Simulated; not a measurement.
# C6H5N3 (SMILES N#Cc1ncccc1N): what the fields show

Input file:

```
crystal:
  periodic: [false, false, false]
  atoms:
    - symbol: C
      position_ang: [-1.727266, -1.967817, 0.773812]
    - symbol: C
      position_ang: [-0.639693, -1.093452, 0.437614]
    - symbol: C
      position_ang: [0.878384, 0.493653, 1.085557]
    - symbol: C
      position_ang: [1.406819, 0.571999, -0.214231]
    - symbol: C
      position_ang: [0.877258, -0.226317, -1.218064]
    - symbol: C
      position_ang: [-0.184616, -1.105948, -0.916001]
    - symbol: N
      position_ang: [-2.613736, -2.707509, 0.941101]
    - symbol: "N"
      position_ang: [-0.122087, -0.320505, 1.399551]
    - symbol: N
      position_ang: [-0.732876, -1.934269, -1.843443]
    - symbol: H
      position_ang: [1.281711, 1.114741, 1.893462]
    - symbol: H
      position_ang: [2.229837, 1.258114, -0.432790]
    - symbol: H
      position_ang: [1.272557, -0.185321, -2.237911]
    - symbol: H
      position_ang: [-0.491250, -1.832891, -2.819084]
    - symbol: H
      position_ang: [-1.560862, -2.471765, -1.614172]
basis:
  gaussian:
    orbitals: def2-SVPD
hamiltonian:
  xc: pbe0
output:
  forces: true
  orbitals: {seedname: orbitals}
```

Launched as:

```sh
dft run input.yaml --threads 2 --pin off --max-ram 5220MiB --events-out events.jsonl --progress --plain --runs-dir runs
```

Geometry: r2SCAN-D4/def2-SVP.

Method: isolated molecule in a Gaussian basis; Kohn-Sham density functional theory, functional PBE0.

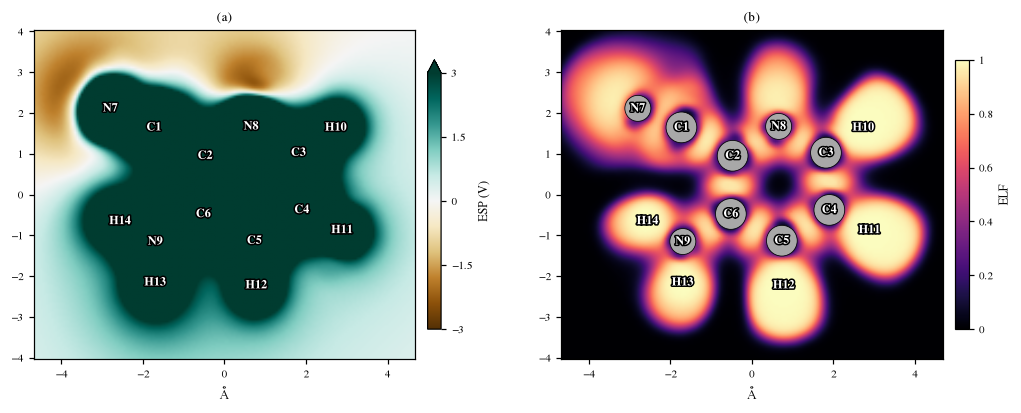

Figure 1. (a) electrostatic potential; (b) ELF on the molecular plane. Grey discs cover the atomic cores in the ELF map.

What do the fields say about this system?

Answer.
- The plane passes through C, N and H nuclei.
- C–N (1.17 Å): the ELF peaks at about 0.85 between the atoms; a multiple bond.
- C–C (1.39 Å): the ELF peaks at about 0.95 between the atoms; a covalent bond.
- N–H (1.01 Å): the ELF climbs to about 1 towards the hydrogen, as it does in any bond to H: an ordinary covalent bond to hydrogen.
- C–N (1.33 Å): the ELF peaks at about 0.90 between the atoms (a covalent bond).
- C–C (1.43 Å): the ELF peaks at about 0.95 between the atoms; localised, covalent bonding.
- The ELF also peaks beside N7 and N8, away from the bonds: lone-pair regions.
- In this plane, outside the dense part of the molecule, the potential is most negative (−2.2 V) near N8.

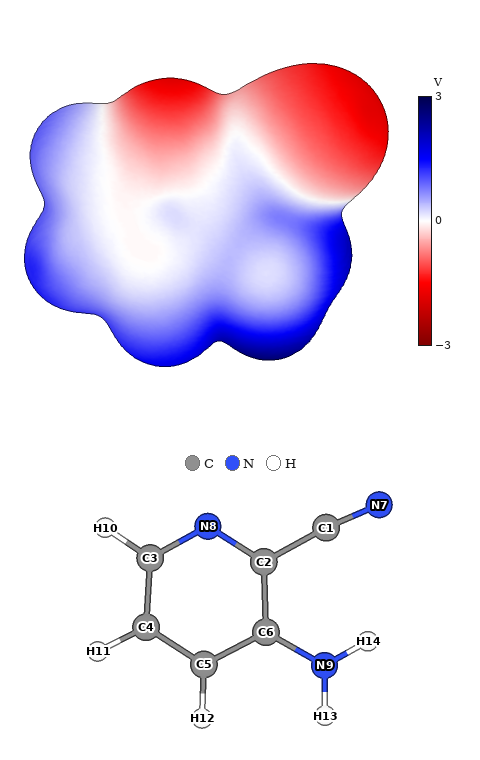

Figure 2. The electrostatic potential painted on the density surface at 0.002 e/bohr³, seen across its widest extent; the colour scale runs from red (negative) to blue (positive). The bare structure is drawn below in the same view.

Which sites attract a positive test charge, and which a negative one?

Answer. A positive charge is drawn to the negative regions and a negative charge to the positive ones. The most negative region (about −1.8 V) lies over N7, the most positive (about +2.6 V) over H13. N7 is a likely acceptor of a hydrogen bond.

What dipole moment does the calculation give?

Answer. Its dipole moment is 5.97 D.

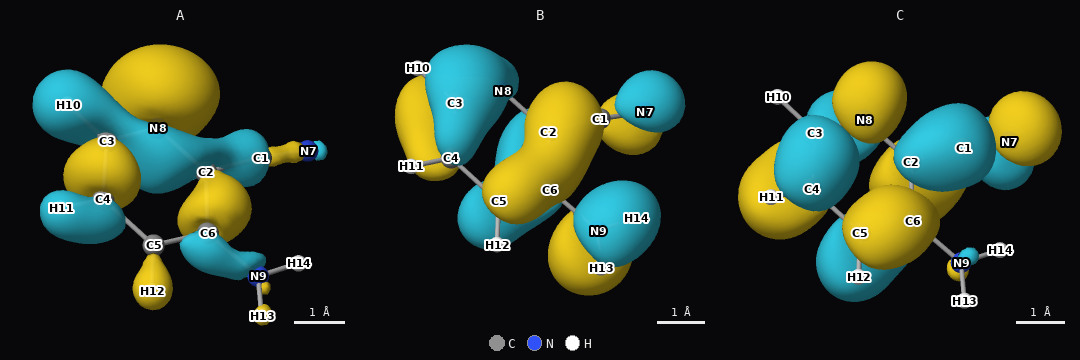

Figure 3. Three frontier orbitals at ±0.08 Å⁻³ᐟ² (yellow and cyan are the two phases), in no order.

Order the three orbitals by energy and name them.

Answer. A is the HOMO−1 (−8.04 eV). Its weight (Hirshfeld) is mainly on N8 (about 60 %), C3 (about 10 %) and C2 (about 10 %). B is the HOMO (−6.80 eV). Its weight (Hirshfeld) is mainly on N9 (about 25 %), C3 (about 15 %), C2 (about 15 %), C6 (about 10 %), C5 (about 10 %) and N7 (about 5 %). C is the LUMO (−1.83 eV). It lies mainly on C4 (about 15 %), N8 (about 15 %), C2 (about 15 %), C5 (about 15 %), N7 (about 10 %) and C1 (about 10 %).

What is the HOMO–LUMO gap?

Answer. 4.97 eV between the orbital energies.

The run behind this (14 atoms in its input) took 6.6 s of wall time on 2 threads of Intel Xeon 6975P-C (Granite Rapids). The host was shared with other jobs. The program was a development build.
